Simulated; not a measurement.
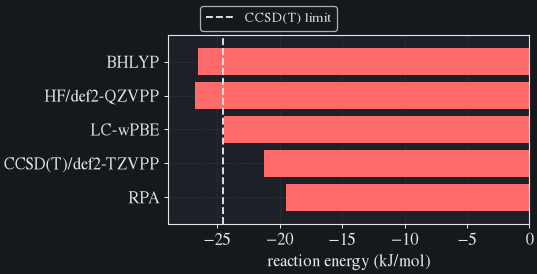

Electronic reaction energy of SnBrCl₂F ([F][Sn]([Cl])([Cl])[Br]) + CH₆SSn (C[S][SnH3]) → SnHBrClF ([F][SnH]([Cl])[Br]) + CH₅ClSSn (C[S][SnH2][Cl]) (SMILES in brackets) at several levels (functionals in def2-TZVPP unless a basis is named), isolated molecules at PBE0-D4 triple-zeta geometries, minima by their frequencies, no zero-point or thermal terms. The line is frozen-core CCSD(T) at the basis limit (MP2 extrapolated from triple and quadruple zeta, plus CCSD(T) less MP2 in a smaller set). RPA holds a correlation term that converges slowly with the basis, so part of the distance to the limit is basis error. The distance of CCSD(T)/def2-TZVPP to the limit includes basis error. Core potentials past Kr.

> Which level comes closest to the line (CCSD(T) limit), and which misses most?

Closest LC-wPBE (−24.4 kJ/mol), against −24.5 kJ/mol; farthest RPA (−19.5 kJ/mol).

> Give the values.

| level | kJ/mol | less CCSD(T) limit |
| --- | --- | --- |
| BHLYP | −26.5 | −2.0 |
| HF/def2-QZVPP | −26.8 | −2.3 |
| LC-wPBE | −24.4 | 0.1 |
| CCSD(T)/def2-TZVPP | −21.3 | 3.2 |
| RPA | −19.5 | 5.0 |
| CCSD(T) limit | −24.5 | 0.0 |

Known limits of this run: no scalar relativity up to krypton; outer-core shells are correlated without core-valence functions, which makes the correlated values less sure; spin-orbit coupling is left out, and with Sn it can shift these values; one conformer of each flexible molecule.
